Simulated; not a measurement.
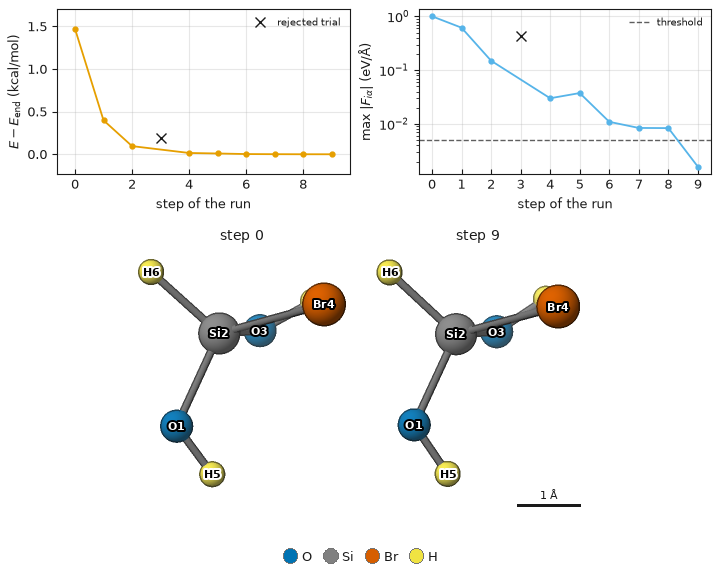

First and last geometry of a relaxation of SiH3O2Br, with the history of the run. Style: ball-and-stick. Shown from a free direction.

The start comes from PBE-D4/def2-SVP.

Method: RKS PBE0-D4/def2-TZVP. (force threshold 0.005 eV/Å; at most 150 steps)

**Read the history and describe the run.**

It converged. Over 8 accepted moves (9 points after the start) the energy falls by 1.47 kcal/mol. The largest force component goes from 1 to 0.0016 eV/Å. The line search rejected the trial step at point 3 of the run, counted from 0. An H atom moves most after the best rigid fit: 0.069 Å. Largest moves by element: H 0.069 Å, Br 0.045 Å, O 0.040 Å, Si 0.019 Å. Near-neighbour distances that change, for instance: O–Si 1.668 → 1.631 Å, Br–Si 2.257 → 2.230 Å, H–Si 1.487 → 1.469 Å, H–O 0.974 → 0.959 Å. Among the angles between lasting bonds that change: Si–O–H 115.0° → 117.9°, Si–O–H 115.7° → 118.6°.

```tsv
step	E − E(0), kcal/mol	largest force component, eV/Å	note
0	0.00	1.0070	
1	-1.07	0.6180	
2	-1.38	0.1503	
3	-1.28	0.4374	rejected
4	-1.46	0.0301	
5	-1.46	0.0377	
6	-1.47	0.0110	
7	-1.47	0.0085	
8	-1.47	0.0084	
9	-1.47	0.0016
```

The PBE0-D4/def2-TZVP relaxation behind this (7 atoms in its input) took 38 s (wall time) on 2 threads (processor not recorded). The program was a development build.
